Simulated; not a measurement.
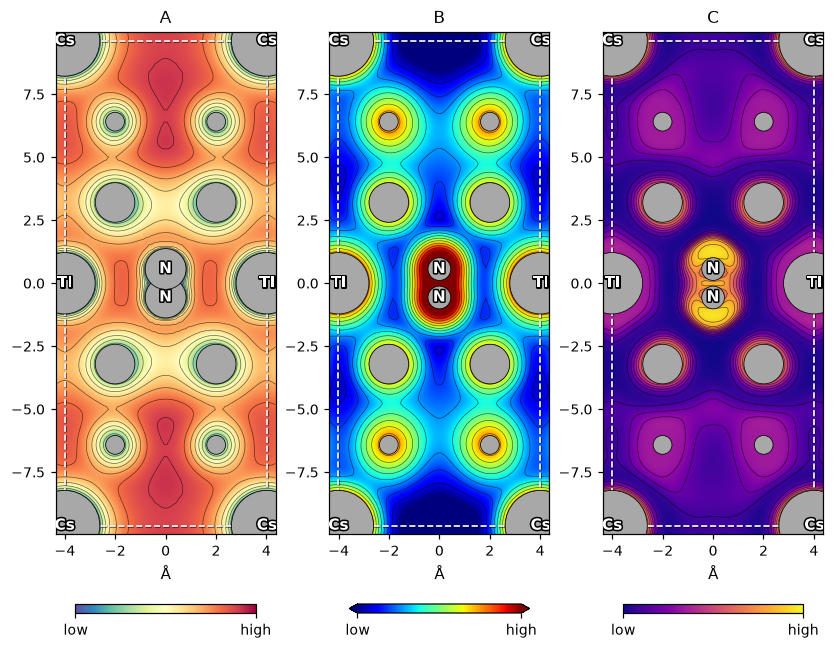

Cs$_{3}$Tl$_{3}$N$_{2}$: 3 fields on the (010) plane of the conventional cell, with unlabelled colour scales. Grey discs cover the atomic cores.

Space group R-3m; a generated structure, not necessarily the stable one.

The calculation used an electronic-structure code, DFT PBE, scalar-relativistic, plane waves, PAW.

### Match the panels to the quantities (electron localisation function, electrostatic potential energy of an electron and valence pseudo-density).

Panel A: electrostatic potential energy of an electron (low next to the atoms, rising into the space between them). Panel B: valence pseudo-density. Panel C: electron localisation function.

Timing: the PBE cell relaxation behind this (8 atoms in its input) took 92 s (wall time) on 3 threads of Arm Neoverse V1, with a peak memory of 0.95 GiB. The host was shared with other jobs. The program was a development build.
